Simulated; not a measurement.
**Molecular dynamics, with input and output: BSiNH₄S (part 1 of 3)**

System: BSiNH₄S.
Method: RKS BHLYP-D4/def2-SVP.

It belongs to a series of runs on one base structure; here: dynamics from the highest image of the converged band. Figures and captions count atoms from 1; the log counts them from 0 in places.

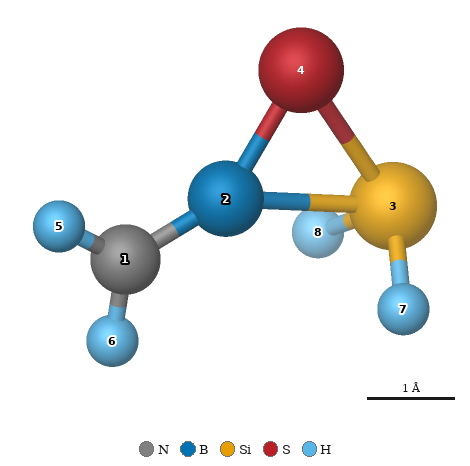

The starting structure (ball-and-stick view, seen at a tilt; atoms are numbered from 1 in the order of the input). Bond lengths as drawn: B–N 1.37 Å, B–S 1.73 Å, B–Si 2.15 Å, H–N 1.00 to 1.01 Å, H–Si 1.49 Å and S–Si 2.22 Å.

Input file:
```yaml
crystal:
  periodic: [false, false, false]
  atoms:
    - { symbol: "N", position_ang: [-0.530715, 1.360986, -0.178405] }
    - { symbol: B, position_ang: [-0.208009, 0.051141, -0.429332] }
    - { symbol: Si, position_ang: [0.733045, -1.702917, 0.37899] }
    - { symbol: S, position_ang: [-0.27202, -1.259168, -1.552105] }
    - { symbol: H, position_ang: [-1.014703, 1.941406, -0.842509] }
    - { symbol: H, position_ang: [-0.300741, 1.819883, 0.684241] }
    - { symbol: H, position_ang: [1.866211, -0.748596, 0.493269] }
    - { symbol: H, position_ang: [-0.273069, -1.462726, 1.445859] }
basis:
  gaussian: { orbitals: def2-SVP }
hamiltonian:
  xc: { name: BHLYP }
  dispersion: d4
md:
  timestep: 0.5
  n_steps: 200
  ensemble: nve
  temperature: 300.0
  initial_velocities: maxwell_boltzmann
  seed: 6944
```

Run on 2 threads of Arm Neoverse N1, 24 GiB of memory available, shared host.

Launched with:
```bash
dft run input.yaml --threads 2 --pin off --max-ram 3072MiB --backend cpu --events-out ev --progress --plain --runs-dir out
```

Output:
```
Engine: dft, aarch64-unknown-linux-gnu
Functional definition: BHLYP
  parameter a = 0.5
  exchange = (1 - a)*b88_x + a*exact_x
  correlation = lyp_c
889 factors; integrals over basis functions are off by at most 3.1e-4 eV
mean field evaluation 1: about -20932.1920 eV, gradient 4.0e1 eV
mean field evaluation 2: about -20931.4737 eV, gradient 4.3e1 eV
mean field evaluation 4: about -20935.6677 eV, gradient 1.8e0 eV
mean field evaluation 8: about -20935.7370 eV, gradient 8.4e-2 eV
mean field evaluation 16: about -20935.7371 eV, gradient 6.2e-5 eV
mean field -20935.73706126 eV, -769.3741462489 hartree, gradient 6.2e-5 eV, S^2 0.000000; 0 other end points of the search recorded, 0 dependent functions left out
the calculation of the forces begins
reference -20935.73722047 eV, -769.3741521000 hartree; 23, 23 occupied and 61, 61 virtual orbitals, 889 factors
md step     0: t =     0.00 fs  T =   300.0 K  F+E_penalty+E_count = -20935.98915568 eV  E_kin = 0.232668 eV  conserved = -20935.75648769 eV  (28 SCF iters)
these checks for a lower state are left out or cut short: starts, cluster_reference, orbital_swaps, neighbouring_geometries, increment
889 factors; integrals over basis functions are off by at most 3.1e-4 eV
mean field -20935.73599626 eV, -769.3741071111 hartree, gradient 1.8e-5 eV, S^2 0.000000; 0 other end points of the search recorded, 0 dependent functions left out
the calculation of the forces begins
reference -20935.73615539 eV, -769.3741129588 hartree; 23, 23 occupied and 61, 61 virtual orbitals, 889 factors
md step     1: t =     0.50 fs  T =   298.6 K  F+E_penalty+E_count = -20935.98803161 eV  E_kin = 0.231554 eV  conserved = -20935.75647804 eV  (26 SCF iters, 3 dispersion substeps)
[... from here on the SCF iterations and repeated set-up lines of each step are left out, up to the last step ...]
md step     2: t =     1.00 fs  T =   294.9 K  F+E_penalty+E_count = -20935.98513102 eV  E_kin = 0.228674 eV  conserved = -20935.75645696 eV  (26 SCF iters, 3 dispersion substeps)
md step     3: t =     1.50 fs  T =   289.3 K  F+E_penalty+E_count = -20935.98077779 eV  E_kin = 0.224348 eV  conserved = -20935.75642994 eV  (25 SCF iters, 3 dispersion substeps)
md step     4: t =     2.00 fs  T =   282.4 K  F+E_penalty+E_count = -20935.97539250 eV  E_kin = 0.218989 eV  conserved = -20935.75640336 eV  (26 SCF iters, 3 dispersion substeps)
md step     5: t =     2.50 fs  T =   274.7 K  F+E_penalty+E_count = -20935.96939393 eV  E_kin = 0.213012 eV  conserved = -20935.75638239 eV  (26 SCF iters, 3 dispersion substeps)
md step     6: t =     3.00 fs  T =   266.6 K  F+E_penalty+E_count = -20935.96311810 eV  E_kin = 0.206748 eV  conserved = -20935.75636966 eV  (26 SCF iters, 3 dispersion substeps)
md step     7: t =     3.50 fs  T =   258.4 K  F+E_penalty+E_count = -20935.95677762 eV  E_kin = 0.200412 eV  conserved = -20935.75636537 eV  (26 SCF iters, 3 dispersion substeps)
md step     8: t =     4.00 fs  T =   250.3 K  F+E_penalty+E_count = -20935.95046253 eV  E_kin = 0.194096 eV  conserved = -20935.75636627 eV  (26 SCF iters, 3 dispersion substeps)
md step     9: t =     4.50 fs  T =   242.2 K  F+E_penalty+E_count = -20935.94417668 eV  E_kin = 0.187807 eV  conserved = -20935.75637018 eV  (26 SCF iters, 3 dispersion substeps)
md step    10: t =     5.00 fs  T =   234.0 K  F+E_penalty+E_count = -20935.93787680 eV  E_kin = 0.181502 eV  conserved = -20935.75637448 eV  (26 SCF iters, 3 dispersion substeps)
md step    11: t =     5.50 fs  T =   225.8 K  F+E_penalty+E_count = -20935.93150632 eV  E_kin = 0.175127 eV  conserved = -20935.75637932 eV  (26 SCF iters, 3 dispersion substeps)
md step    12: t =     6.00 fs  T =   217.4 K  F+E_penalty+E_count = -20935.92500510 eV  E_kin = 0.168621 eV  conserved = -20935.75638427 eV  (26 SCF iters, 3 dispersion substeps)
md step    13: t =     6.50 fs  T =   208.8 K  F+E_penalty+E_count = -20935.91830991 eV  E_kin = 0.161920 eV  conserved = -20935.75638967 eV  (26 SCF iters, 3 dispersion substeps)
md step    14: t =     7.00 fs  T =   199.8 K  F+E_penalty+E_count = -20935.91134989 eV  E_kin = 0.154955 eV  conserved = -20935.75639501 eV  (26 SCF iters, 3 dispersion substeps)
md step    15: t =     7.50 fs  T =   190.4 K  F+E_penalty+E_count = -20935.90405303 eV  E_kin = 0.147654 eV  conserved = -20935.75639897 eV  (26 SCF iters, 3 dispersion substeps)
md step    16: t =     8.00 fs  T =   180.5 K  F+E_penalty+E_count = -20935.89636788 eV  E_kin = 0.139968 eV  conserved = -20935.75639943 eV  (26 SCF iters, 3 dispersion substeps)
md step    17: t =     8.50 fs  T =   170.1 K  F+E_penalty+E_count = -20935.88829657 eV  E_kin = 0.131902 eV  conserved = -20935.75639439 eV  (26 SCF iters, 3 dispersion substeps)
md step    18: t =     9.00 fs  T =   159.3 K  F+E_penalty+E_count = -20935.87992571 eV  E_kin = 0.123543 eV  conserved = -20935.75638316 eV  (25 SCF iters, 3 dispersion substeps)
md step    19: t =     9.50 fs  T =   148.4 K  F+E_penalty+E_count = -20935.87143775 eV  E_kin = 0.115070 eV  conserved = -20935.75636743 eV  (26 SCF iters, 3 dispersion substeps)
md step    20: t =    10.00 fs  T =   137.6 K  F+E_penalty+E_count = -20935.86308828 eV  E_kin = 0.106739 eV  conserved = -20935.75634977 eV  (26 SCF iters, 3 dispersion substeps)
md step    21: t =    10.50 fs  T =   127.4 K  F+E_penalty+E_count = -20935.85515469 eV  E_kin = 0.098820 eV  conserved = -20935.75633517 eV  (29 SCF iters, 3 dispersion substeps)
md step    22: t =    11.00 fs  T =   118.0 K  F+E_penalty+E_count = -20935.84786249 eV  E_kin = 0.091535 eV  conserved = -20935.75632740 eV  (26 SCF iters, 3 dispersion substeps)
md step    23: t =    11.50 fs  T =   109.6 K  F+E_penalty+E_count = -20935.84132415 eV  E_kin = 0.084995 eV  conserved = -20935.75632925 eV  (27 SCF iters, 3 dispersion substeps)
md step    24: t =    12.00 fs  T =   102.1 K  F+E_penalty+E_count = -20935.83550796 eV  E_kin = 0.079169 eV  conserved = -20935.75633911 eV  (27 SCF iters, 3 dispersion substeps)
md step    25: t =    12.50 fs  T =    95.3 K  F+E_penalty+E_count = -20935.83025939 eV  E_kin = 0.073907 eV  conserved = -20935.75635282 eV  (27 SCF iters, 3 dispersion substeps)
md step    26: t =    13.00 fs  T =    89.0 K  F+E_penalty+E_count = -20935.82536355 eV  E_kin = 0.068998 eV  conserved = -20935.75636506 eV  (27 SCF iters, 3 dispersion substeps)
md step    27: t =    13.50 fs  T =    82.9 K  F+E_penalty+E_count = -20935.82062798 eV  E_kin = 0.064257 eV  conserved = -20935.75637141 eV  (27 SCF iters, 3 dispersion substeps)
md step    28: t =    14.00 fs  T =    76.8 K  F+E_penalty+E_count = -20935.81595489 eV  E_kin = 0.059586 eV  conserved = -20935.75636894 eV  (26 SCF iters, 3 dispersion substeps)
md step    29: t =    14.50 fs  T =    70.9 K  F+E_penalty+E_count = -20935.81138217 eV  E_kin = 0.055024 eV  conserved = -20935.75635805 eV  (26 SCF iters, 3 dispersion substeps)
md step    30: t =    15.00 fs  T =    65.4 K  F+E_penalty+E_count = -20935.80707991 eV  E_kin = 0.050739 eV  conserved = -20935.75634126 eV  (26 SCF iters, 3 dispersion substeps)
md step    31: t =    15.50 fs  T =    60.6 K  F+E_penalty+E_count = -20935.80331078 eV  E_kin = 0.046988 eV  conserved = -20935.75632242 eV  (26 SCF iters, 3 dispersion substeps)
md step    32: t =    16.00 fs  T =    56.8 K  F+E_penalty+E_count = -20935.80036992 eV  E_kin = 0.044065 eV  conserved = -20935.75630531 eV  (26 SCF iters, 3 dispersion substeps)
md step    33: t =    16.50 fs  T =    54.5 K  F+E_penalty+E_count = -20935.79852473 eV  E_kin = 0.042232 eV  conserved = -20935.75629293 eV  (26 SCF iters, 3 dispersion substeps)
md step    34: t =    17.00 fs  T =    53.7 K  F+E_penalty+E_count = -20935.79796909 eV  E_kin = 0.041682 eV  conserved = -20935.75628668 eV  (26 SCF iters, 3 dispersion substeps)
md step    35: t =    17.50 fs  T =    54.8 K  F+E_penalty+E_count = -20935.79880079 eV  E_kin = 0.042514 eV  conserved = -20935.75628671 eV  (26 SCF iters, 3 dispersion substeps)
md step    36: t =    18.00 fs  T =    57.7 K  F+E_penalty+E_count = -20935.80101871 eV  E_kin = 0.044726 eV  conserved = -20935.75629279 eV  (26 SCF iters, 3 dispersion substeps)
md step    37: t =    18.50 fs  T =    62.2 K  F+E_penalty+E_count = -20935.80452970 eV  E_kin = 0.048226 eV  conserved = -20935.75630369 eV  (27 SCF iters, 3 dispersion substeps)
md step    38: t =    19.00 fs  T =    68.1 K  F+E_penalty+E_count = -20935.80915970 eV  E_kin = 0.052840 eV  conserved = -20935.75631938 eV  (27 SCF iters, 3 dispersion substeps)
md step    39: t =    19.50 fs  T =    75.2 K  F+E_penalty+E_count = -20935.81465860 eV  E_kin = 0.058319 eV  conserved = -20935.75633945 eV  (27 SCF iters, 3 dispersion substeps)
md step    40: t =    20.00 fs  T =    83.0 K  F+E_penalty+E_count = -20935.82070696 eV  E_kin = 0.064345 eV  conserved = -20935.75636228 eV  (27 SCF iters, 3 dispersion substeps)
md step    41: t =    20.50 fs  T =    91.0 K  F+E_penalty+E_count = -20935.82693594 eV  E_kin = 0.070549 eV  conserved = -20935.75638656 eV  (27 SCF iters, 3 dispersion substeps)
md step    42: t =    21.00 fs  T =    98.7 K  F+E_penalty+E_count = -20935.83296156 eV  E_kin = 0.076553 eV  conserved = -20935.75640818 eV  (27 SCF iters, 3 dispersion substeps)
md step    43: t =    21.50 fs  T =   105.8 K  F+E_penalty+E_count = -20935.83844388 eV  E_kin = 0.082021 eV  conserved = -20935.75642312 eV  (30 SCF iters, 3 dispersion substeps)
md step    44: t =    22.00 fs  T =   111.8 K  F+E_penalty+E_count = -20935.84315074 eV  E_kin = 0.086723 eV  conserved = -20935.75642802 eV  (27 SCF iters, 3 dispersion substeps)
md step    45: t =    22.50 fs  T =   116.8 K  F+E_penalty+E_count = -20935.84700982 eV  E_kin = 0.090588 eV  conserved = -20935.75642160 eV  (27 SCF iters, 3 dispersion substeps)
md step    46: t =    23.00 fs  T =   120.8 K  F+E_penalty+E_count = -20935.85012827 eV  E_kin = 0.093723 eV  conserved = -20935.75640523 eV  (27 SCF iters, 3 dispersion substeps)
md step    47: t =    23.50 fs  T =   124.3 K  F+E_penalty+E_count = -20935.85277098 eV  E_kin = 0.096388 eV  conserved = -20935.75638322 eV  (27 SCF iters, 3 dispersion substeps)
md step    48: t =    24.00 fs  T =   127.6 K  F+E_penalty+E_count = -20935.85529839 eV  E_kin = 0.098939 eV  conserved = -20935.75635965 eV  (27 SCF iters, 3 dispersion substeps)
md step    49: t =    24.50 fs  T =   131.2 K  F+E_penalty+E_count = -20935.85808808 eV  E_kin = 0.101748 eV  conserved = -20935.75634013 eV  (27 SCF iters, 3 dispersion substeps)
md step    50: t =    25.00 fs  T =   135.5 K  F+E_penalty+E_count = -20935.86145198 eV  E_kin = 0.105124 eV  conserved = -20935.75632840 eV  (27 SCF iters, 3 dispersion substeps)
md step    51: t =    25.50 fs  T =   140.9 K  F+E_penalty+E_count = -20935.86557775 eV  E_kin = 0.109252 eV  conserved = -20935.75632581 eV  (26 SCF iters, 3 dispersion substeps)
md step    52: t =    26.00 fs  T =   147.2 K  F+E_penalty+E_count = -20935.87050514 eV  E_kin = 0.114173 eV  conserved = -20935.75633169 eV  (26 SCF iters, 3 dispersion substeps)
md step    53: t =    26.50 fs  T =   154.5 K  F+E_penalty+E_count = -20935.87613751 eV  E_kin = 0.119794 eV  conserved = -20935.75634357 eV  (26 SCF iters, 3 dispersion substeps)
md step    54: t =    27.00 fs  T =   162.4 K  F+E_penalty+E_count = -20935.88228078 eV  E_kin = 0.125923 eV  conserved = -20935.75635823 eV  (26 SCF iters, 3 dispersion substeps)
md step    55: t =    27.50 fs  T =   170.6 K  F+E_penalty+E_count = -20935.88869228 eV  E_kin = 0.132320 eV  conserved = -20935.75637252 eV  (26 SCF iters, 3 dispersion substeps)
md step    56: t =    28.00 fs  T =   178.9 K  F+E_penalty+E_count = -20935.89512598 eV  E_kin = 0.138740 eV  conserved = -20935.75638561 eV  (26 SCF iters, 3 dispersion substeps)
md step    57: t =    28.50 fs  T =   186.9 K  F+E_penalty+E_count = -20935.90135777 eV  E_kin = 0.144961 eV  conserved = -20935.75639630 eV  (25 SCF iters, 3 dispersion substeps)
md step    58: t =    29.00 fs  T =   194.4 K  F+E_penalty+E_count = -20935.90720035 eV  E_kin = 0.150796 eV  conserved = -20935.75640426 eV  (26 SCF iters, 3 dispersion substeps)
md step    59: t =    29.50 fs  T =   201.3 K  F+E_penalty+E_count = -20935.91250934 eV  E_kin = 0.156100 eV  conserved = -20935.75640889 eV  (25 SCF iters, 3 dispersion substeps)
md step    60: t =    30.00 fs  T =   207.3 K  F+E_penalty+E_count = -20935.91719326 eV  E_kin = 0.160784 eV  conserved = -20935.75640935 eV  (26 SCF iters, 3 dispersion substeps)
md step    61: t =    30.50 fs  T =   212.5 K  F+E_penalty+E_count = -20935.92122915 eV  E_kin = 0.164825 eV  conserved = -20935.75640458 eV  (26 SCF iters, 3 dispersion substeps)
md step    62: t =    31.00 fs  T =   217.0 K  F+E_penalty+E_count = -20935.92467923 eV  E_kin = 0.168284 eV  conserved = -20935.75639489 eV  (27 SCF iters, 3 dispersion substeps)
md step    63: t =    31.50 fs  T =   220.9 K  F+E_penalty+E_count = -20935.92769260 eV  E_kin = 0.171312 eV  conserved = -20935.75638062 eV  (27 SCF iters, 3 dispersion substeps)
md step    64: t =    32.00 fs  T =   224.5 K  F+E_penalty+E_count = -20935.93048891 eV  E_kin = 0.174124 eV  conserved = -20935.75636501 eV  (27 SCF iters, 3 dispersion substeps)
md step    65: t =    32.50 fs  T =   228.2 K  F+E_penalty+E_count = -20935.93331332 eV  E_kin = 0.176962 eV  conserved = -20935.75635174 eV  (27 SCF iters, 3 dispersion substeps)
md step    66: t =    33.00 fs  T =   232.1 K  F+E_penalty+E_count = -20935.93637989 eV  E_kin = 0.180036 eV  conserved = -20935.75634418 eV  (29 SCF iters, 3 dispersion substeps)
md step    67: t =    33.50 fs  T =   236.6 K  F+E_penalty+E_count = -20935.93981875 eV  E_kin = 0.183475 eV  conserved = -20935.75634418 eV  (27 SCF iters, 3 dispersion substeps)
md step    68: t =    34.00 fs  T =   241.5 K  F+E_penalty+E_count = -20935.94364611 eV  E_kin = 0.187295 eV  conserved = -20935.75635152 eV  (26 SCF iters, 3 dispersion substeps)
md step    69: t =    34.50 fs  T =   246.8 K  F+E_penalty+E_count = -20935.94776815 eV  E_kin = 0.191405 eV  conserved = -20935.75636343 eV  (27 SCF iters, 3 dispersion substeps)
md step    70: t =    35.00 fs  T =   252.3 K  F+E_penalty+E_count = -20935.95202035 eV  E_kin = 0.195644 eV  conserved = -20935.75637607 eV  (26 SCF iters, 3 dispersion substeps)
md step    71: t =    35.50 fs  T =   257.7 K  F+E_penalty+E_count = -20935.95622778 eV  E_kin = 0.199842 eV  conserved = -20935.75638534 eV  (26 SCF iters, 3 dispersion substeps)
md step    72: t =    36.00 fs  T =   262.9 K  F+E_penalty+E_count = -20935.96026823 eV  E_kin = 0.203880 eV  conserved = -20935.75638873 eV  (27 SCF iters, 3 dispersion substeps)
md step    73: t =    36.50 fs  T =   267.8 K  F+E_penalty+E_count = -20935.96411392 eV  E_kin = 0.207729 eV  conserved = -20935.75638522 eV  (26 SCF iters, 3 dispersion substeps)
md step    74: t =    37.00 fs  T =   272.7 K  F+E_penalty+E_count = -20935.96784135 eV  E_kin = 0.211465 eV  conserved = -20935.75637674 eV  (26 SCF iters, 3 dispersion substeps)
md step    75: t =    37.50 fs  T =   277.5 K  F+E_penalty+E_count = -20935.97160307 eV  E_kin = 0.215236 eV  conserved = -20935.75636679 eV  (26 SCF iters, 3 dispersion substeps)
md step    76: t =    38.00 fs  T =   282.7 K  F+E_penalty+E_count = -20935.97557593 eV  E_kin = 0.219217 eV  conserved = -20935.75635868 eV  (26 SCF iters, 3 dispersion substeps)
md step    77: t =    38.50 fs  T =   288.2 K  F+E_penalty+E_count = -20935.97990758 eV  E_kin = 0.223553 eV  conserved = -20935.75635466 eV  (26 SCF iters, 3 dispersion substeps)
md step    78: t =    39.00 fs  T =   294.4 K  F+E_penalty+E_count = -20935.98467982 eV  E_kin = 0.228324 eV  conserved = -20935.75635584 eV  (27 SCF iters, 3 dispersion substeps)
md step    79: t =    39.50 fs  T =   301.1 K  F+E_penalty+E_count = -20935.98989731 eV  E_kin = 0.233536 eV  conserved = -20935.75636131 eV  (26 SCF iters, 3 dispersion substeps)
md step    80: t =    40.00 fs  T =   308.3 K  F+E_penalty+E_count = -20935.99550031 eV  E_kin = 0.239131 eV  conserved = -20935.75636953 eV  (26 SCF iters, 3 dispersion substeps)
md step    81: t =    40.50 fs  T =   315.9 K  F+E_penalty+E_count = -20936.00138609 eV  E_kin = 0.245006 eV  conserved = -20935.75637963 eV  (25 SCF iters, 3 dispersion substeps)
md step    82: t =    41.00 fs  T =   323.7 K  F+E_penalty+E_count = -20936.00742288 eV  E_kin = 0.251031 eV  conserved = -20935.75639157 eV  (24 SCF iters, 3 dispersion substeps)
md step    83: t =    41.50 fs  T =   331.4 K  F+E_penalty+E_count = -20936.01345020 eV  E_kin = 0.257044 eV  conserved = -20935.75640653 eV  (24 SCF iters, 3 dispersion substeps)
md step    84: t =    42.00 fs  T =   338.9 K  F+E_penalty+E_count = -20936.01926547 eV  E_kin = 0.262840 eV  conserved = -20935.75642527 eV  (25 SCF iters, 3 dispersion substeps)
md step    85: t =    42.50 fs  T =   345.8 K  F+E_penalty+E_count = -20936.02461097 eV  E_kin = 0.268164 eV  conserved = -20935.75644746 eV  (25 SCF iters, 3 dispersion substeps)
md step    86: t =    43.00 fs  T =   351.6 K  F+E_penalty+E_count = -20936.02917414 eV  E_kin = 0.272702 eV  conserved = -20935.75647165 eV  (26 SCF iters, 3 dispersion substeps)
md step    87: t =    43.50 fs  T =   356.0 K  F+E_penalty+E_count = -20936.03261004 eV  E_kin = 0.276115 eV  conserved = -20935.75649534 eV  (26 SCF iters, 3 dispersion substeps)
md step    88: t =    44.00 fs  T =   358.5 K  F+E_penalty+E_count = -20936.03458546 eV  E_kin = 0.278071 eV  conserved = -20935.75651458 eV  (26 SCF iters, 3 dispersion substeps)
md step    89: t =    44.50 fs  T =   358.9 K  F+E_penalty+E_count = -20936.03483812 eV  E_kin = 0.278312 eV  conserved = -20935.75652581 eV  (27 SCF iters, 3 dispersion substeps)
md step    90: t =    45.00 fs  T =   356.8 K  F+E_penalty+E_count = -20936.03323079 eV  E_kin = 0.276704 eV  conserved = -20935.75652663 eV  (25 SCF iters, 3 dispersion substeps)
md step    91: t =    45.50 fs  T =   352.3 K  F+E_penalty+E_count = -20936.02978475 eV  E_kin = 0.273267 eV  conserved = -20935.75651733 eV  (25 SCF iters, 3 dispersion substeps)
md step    92: t =    46.00 fs  T =   345.8 K  F+E_penalty+E_count = -20936.02467841 eV  E_kin = 0.268178 eV  conserved = -20935.75649996 eV  (25 SCF iters, 3 dispersion substeps)
md step    93: t =    46.50 fs  T =   337.5 K  F+E_penalty+E_count = -20936.01821408 eV  E_kin = 0.261736 eV  conserved = -20935.75647762 eV  (25 SCF iters, 3 dispersion substeps)
md step    94: t =    47.00 fs  T =   327.9 K  F+E_penalty+E_count = -20936.01076699 eV  E_kin = 0.254312 eV  conserved = -20935.75645452 eV  (25 SCF iters, 3 dispersion substeps)
md step    95: t =    47.50 fs  T =   317.6 K  F+E_penalty+E_count = -20936.00273217 eV  E_kin = 0.246300 eV  conserved = -20935.75643243 eV  (25 SCF iters, 3 dispersion substeps)
md step    96: t =    48.00 fs  T =   307.0 K  F+E_penalty+E_count = -20935.99449606 eV  E_kin = 0.238084 eV  conserved = -20935.75641205 eV  (25 SCF iters, 3 dispersion substeps)
md step    97: t =    48.50 fs  T =   296.6 K  F+E_penalty+E_count = -20935.98643319 eV  E_kin = 0.230040 eV  conserved = -20935.75639276 eV  (25 SCF iters, 3 dispersion substeps)
md step    98: t =    49.00 fs  T =   287.0 K  F+E_penalty+E_count = -20935.97892092 eV  E_kin = 0.222547 eV  conserved = -20935.75637356 eV  (26 SCF iters, 3 dispersion substeps)
md step    99: t =    49.50 fs  T =   278.5 K  F+E_penalty+E_count = -20935.97235043 eV  E_kin = 0.215996 eV  conserved = -20935.75635463 eV  (26 SCF iters, 3 dispersion substeps)
md step   100: t =    50.00 fs  T =   271.8 K  F+E_penalty+E_count = -20935.96711369 eV  E_kin = 0.210776 eV  conserved = -20935.75633744 eV  (26 SCF iters, 3 dispersion substeps)
md step   101: t =    50.50 fs  T =   267.2 K  F+E_penalty+E_count = -20935.96356551 eV  E_kin = 0.207241 eV  conserved = -20935.75632453 eV  (26 SCF iters, 3 dispersion substeps)
md step   102: t =    51.00 fs  T =   265.2 K  F+E_penalty+E_count = -20935.96197707 eV  E_kin = 0.205658 eV  conserved = -20935.75631874 eV  (26 SCF iters, 3 dispersion substeps)
```

Timing: the BHLYP-D4/def2-SVP dynamics run behind this (8 atoms in its input) took 9 min (wall time) on 2 threads of Arm Neoverse N1. The machine was shared, and the program was a development build.
